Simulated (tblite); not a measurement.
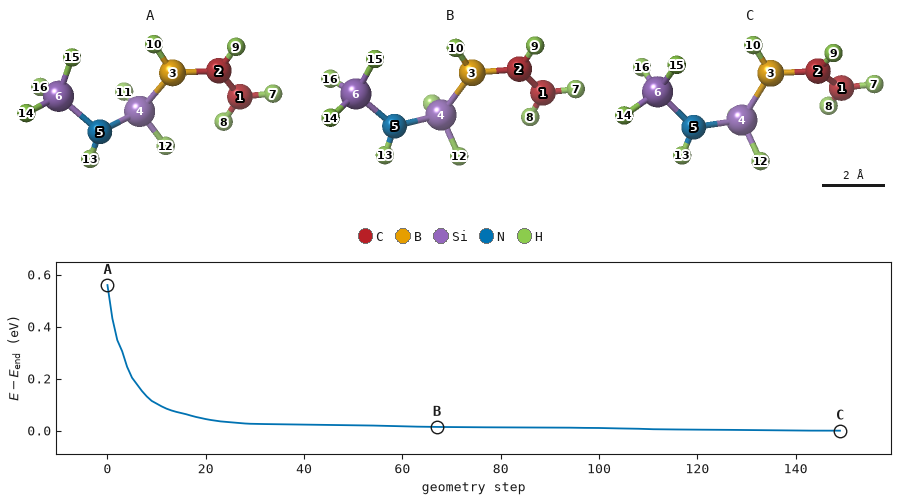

Frames of a relaxation of C2H10BNSi2, marked on the history of the run. Style: ball-and-stick. Shown at a tilt.

The calculation used tblite 0.8.0, GFN2-xTB geometry optimisation, gas phase. 

**What happens along the run?**

After 149 geometry steps the energy has fallen by 0.560 eV. The largest move after the best rigid fit is that of H11, 0.92 Å. Largest moves by element: H 0.92 Å, N 0.36 Å, C 0.32 Å, Si 0.30 Å, B 0.21 Å. Among the contacts that change: N5–Si6 1.791 → 1.728 Å, N5–H13 1.056 → 1.007 Å, Si4–N5 1.793 → 1.748 Å, Si4–H11 1.454 → 1.489 Å. Bond angles that change, for instance: Si4–N5–Si6 112.1° → 130.4°, B3–Si4–H12 108.6° → 117.7°, Si4–N5–H13 105.4° → 113.3°. Among other motions, groups turn about C2–B3 by about 25°. The run took 0.78 s on 1 thread of Arm Neoverse V2, on a shared host. From step 0 to 67: H11 moves most (0.55 Å), energy −0.546 eV. From step 67 to 149: H16 moves most (0.54 Å), energy −0.014 eV.

| step | E − E(0), eV |
| --- | --- |
| 0 | 0.0000 |
| 1 | -0.1284 |
| 2 | -0.2116 |
| 3 | -0.2548 |
| 4 | -0.3145 |
| 5 | -0.3563 |
| 6 | -0.3816 |
| 7 | -0.4070 |
| 8 | -0.4283 |
| 9 | -0.4454 |
| 10 | -0.4561 |
| 17 | -0.5022 |
| 25 | -0.5276 |
| 32 | -0.5345 |
| 39 | -0.5363 |
| 47 | -0.5379 |
| 54 | -0.5403 |
| 61 | -0.5438 |
| 69 | -0.5460 |
| 76 | -0.5469 |
| 83 | -0.5474 |
| 90 | -0.5478 |
| 98 | -0.5493 |
| 105 | -0.5515 |
| 112 | -0.5547 |
| 120 | -0.5561 |
| 127 | -0.5569 |
| 134 | -0.5583 |
| 142 | -0.5597 |
| 149 | -0.5599 |
